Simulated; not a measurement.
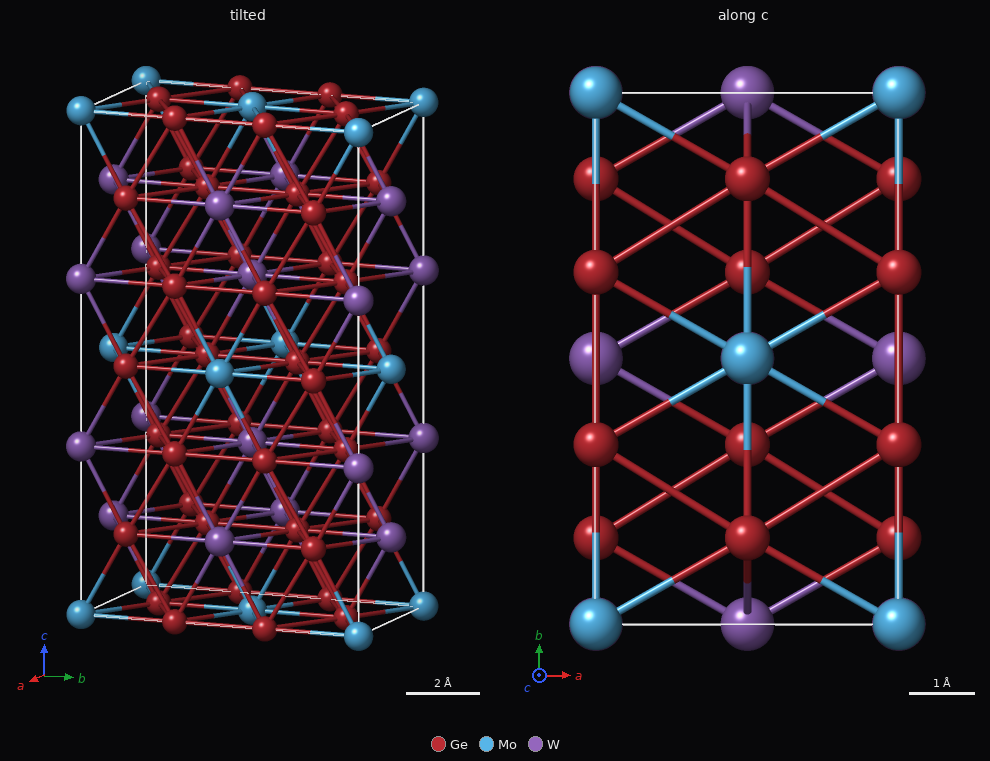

Crystal structure, ball-and-stick style, seen slightly off an axis and along the c axis. The lines enclose the conventional unit cell; boundary atoms appear with their images.

Ge$_{6}$MoW$_{2}$, space group Fmmm (No. 69), a = 4.724 Å, b = 8.288 Å, c = 14.176 Å, α = 90.00°, β = 90.00°, γ = 90.00°. The structure comes from a structure type filled with these elements by a generator (whether the compound takes this form wasn't checked). Earlier steps of the study may have refined or changed the cell and positions. A calculation with the program used it as input.

This one geometry was computed with an electronic-structure code (DFT, plane waves, PAW) at three levels of theory: LDA, r2SCAN and PBE.

Which level gives the highest pressure at this volume, and what does that say about its equilibrium volume?

Highest: PBE (0.0 GPa), which points to the largest equilibrium volume. Lowest, with the smallest volume: LDA (-9.7 GPa). Levels within 0.5 GPa of each other can't be told apart.

How does the band gap change with the level of theory?

All levels give a metal.

Collect the results in a table.

| level | cutoff (eV) | k-mesh of the run's cell | gap (eV) | pressure (GPa) |
| --- | --- | --- | --- | --- |
| LDA | 420 | 10×10×10 | metal | -9.7 |
| r2SCAN | 500 | 10×10×10 | metal | -4.4 |
| PBE | 420 | 10×10×10 | metal | 0.0 |

Gaps are taken on the k-mesh, the band path or extra points of each run.

Wall times with 9 atoms in the input: LDA single point, 6.2 min; PBE single point, 7.5 min; r2SCAN single point, 10 min. They ran on one thread of Intel Xeon at 2.7 GHz. Launch command: `dft run input.yaml --threads 1 --pin off --max-ram 2560MiB --backend cpu --events-out ev --progress --plain --runs-dir out`. This isn't a like-for-like benchmark. The hosts were shared, so the times are rough. The program was a development build.
